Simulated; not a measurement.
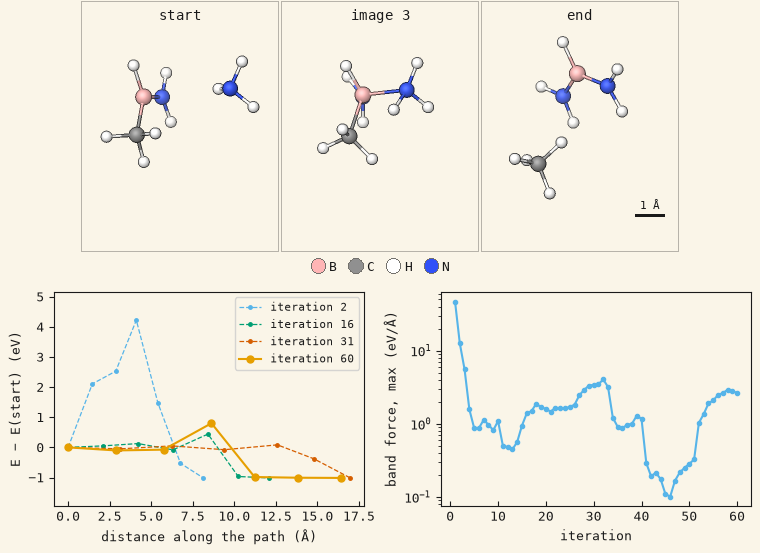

A nudged-elastic-band calculation for CH$_{9}$BN$_{2}$, made up at the start of CH6BN and NH3. Images are numbered from 0 (start) to 6 (end). The plot follows the band through its iterations. Style: ball-and-stick. Shown from a free direction.

Theory: RKS PBE/def2-SVP. Set-up: 5 movable images; climbing image; force threshold 0.05 eV/Å; iteration limit 60; starting path through a guess of the saddle point.

Q: How did the profile develop, and is the result final?

A: The result isn't final. The band hadn't converged when the run stopped after 60 iterations. The largest component of the band force went from 47 to 2.6 eV/Å. The barrier read from it is provisional: over the last two iterations the highest image moved from 0.88 eV to 0.80 eV. The first iteration put the highest image at 11.60 eV. Forward barrier 0.80 eV, backward barrier 1.81 eV, with image 3 at the top; the reaction energy is −1.01 eV.

Limits of the set-up: the start holds two separate molecules, 2.5 Å apart at their closest, whose relative position is a soft coordinate and is computed without a dispersion correction.

Cost: 5.9 min on 2 threads of AMD EPYC 7B13 (Zen 3), on a shared host, peak memory 0.15 GiB.
